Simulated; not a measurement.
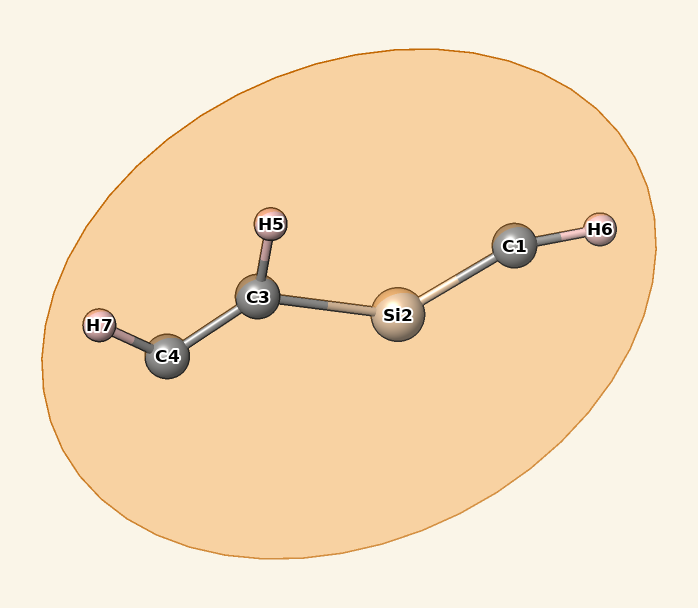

A disc through the centre of mass is drawn in. Atoms fade into the background with distance from the viewer. The species has charge −1 and is a spin singlet. The geometry was computed by an optimisation with PBE-D4/def2-SVPD. No frequency run is at hand to confirm it as a minimum.

Is the plane of the disc a mirror plane of the structure?

Yes. The reflection leaves C1, Si2, C3, C4, H5, H6, H7 in place. The point group is Cs.

The calculation behind this (7 atoms in its input) took 11 s of wall time on 2 threads of Intel Xeon 6975P-C. The host was shared, so the time is rough. The program was a development build.
